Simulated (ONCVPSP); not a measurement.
**Tl: pseudopotential generation**

System: thallium (Tl, Z = 81), core [Xe] 4f14 5d10, reference valence 6s1 (an ion of charge +2), valence charge 3.
Method: ONCV potential, PBE, scalar-relativistic, made with ONCVPSP 4.0.1.

## Input
```
# ATOM AND REFERENCE CONFIGURATION
# atsym  z   nc   nv     iexc    psfile
  Tl 81.00   13    1        4      upf
#
#   n    l    f
    1    0    2.00
    2    0    2.00
    2    1    6.00
    3    0    2.00
    3    1    6.00
    3    2   10.00
    4    0    2.00
    4    1    6.00
    4    2   10.00
    4    3   14.00
    5    0    2.00
    5    1    6.00
    5    2   10.00
    6    0    1.00
#
# PSEUDOPOTENTIAL AND OPTIMIZATION
# lmax
    1
#
#   l,   rc,      ep,       ncon, nbas, qcut
    0    1.95    0.00    4    8    4.30
    1    1.85    0.36    4    8    4.90
#
# LOCAL POTENTIAL
# lloc, lpopt,  rc(5),   dvloc0
    4    4    1.20    0.00
#
# VANDERBILT-KLEINMAN-BYLANDER PROJECTORs
# l, nproj, debl
    0    2    1.40
    1    2    1.50
#
# MODEL CORE CHARGE
# icmod, fcfact, rcfact
    1    0.40    0.00
#
# LOG DERIVATIVE ANALYSIS
# epsh1, epsh2, depsh
   -2.00    5.00    0.02
#
# OUTPUT GRID
# rlmax, drl
    6.00    0.01
#
# TEST CONFIGURATIONS
# ncnf
    4
# nvcnf
#   n    l    f
    2
    6    0    2.00
    6    1    1.00
#
    1
    6    0    2.00
#
    2
    6    0    2.00
    6    1    0.50
#
    2
    6    0    1.00
    6    1    1.00
#
```

Run as:
```bash
oncvpsp.x < Tl.dat > Tl.out
```

## Log (extracts)
```
ONCVPSP  (Optimized Norm-Conservinng Vanderbilt PSeudopotential)
scalar-relativistic version 4.0.1

#   n    l    f        energy (Ha)
    1    0    2.00    -3.1478287E+03
    2    0    2.00    -5.6099584E+02
    2    1    6.00    -4.8249540E+02
    3    0    2.00    -1.3440599E+02
    3    1    6.00    -1.1181804E+02
    3    2   10.00    -8.8445883E+01
    4    0    2.00    -3.0510044E+01
    4    1    6.00    -2.3107767E+01
    4    2   10.00    -1.4439415E+01
    4    3   14.00    -4.8478557E+00
    5    0    2.00    -5.4716946E+00
    5    1    6.00    -3.4546333E+00
    5    2   10.00    -1.2185285E+00
    6    0    1.00    -9.3243611E-01

Reference configufation results
  iterations    22
  all-electron total energy (Ha)   -2.02449918D+04

Begin loop to  construct optimized pseudo wave functions
and semi-local pseudopoentials for all angular momenta

   Wellstate for l =  0  n =  8
     eigenvalue =   0.4676
     asymptotic potential =   0.9676
     half-point radius =  5.5160

Calculating optimized projector #   1

 for l=   0

    Fraction of norm inside rc  0.353152
    Optimizing pswf for qcut=   4.29 a_B^-1,  ecut=   9.21 Ha
    Residual kinetic energy error=  5.40D-05 Ha
 ERROR pspot:  first pseudo wave function has node,          program will stop
 ERROR pspot: try changing psp parameters for this l
```

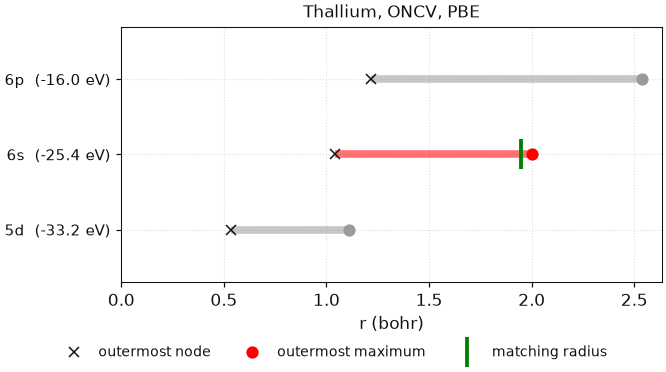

*Outer shells of the all-electron reference atom: each bar runs from the outermost node (or the nucleus) to the outermost maximum of u(r); the tick is the radius chosen for the pseudo-wave. Shells without a tick have no pseudo-wave of their own. Levels, nodes and maxima are from ld1.x, scalar-relativistic.*

- Radii against the shells: 6s: 1.95 bohr, between node and maximum.

## What the run reported

| quantity | value |
| --- | --- |
| outcome | ended with an error |
| hardware | 1 CPU thread, shared host |

## What went wrong

The generator stopped with the message “ERROR pspot: first pseudo wave function has node, program will stop”. In words: the optimised pseudo-wave of the first projector has a node, so the radial equation cannot be inverted for a potential. It was at work on the s channel when it stopped.

Cost: the ONCVPSP run behind this lasted 0.26 s of wall time on one thread (processor not recorded).
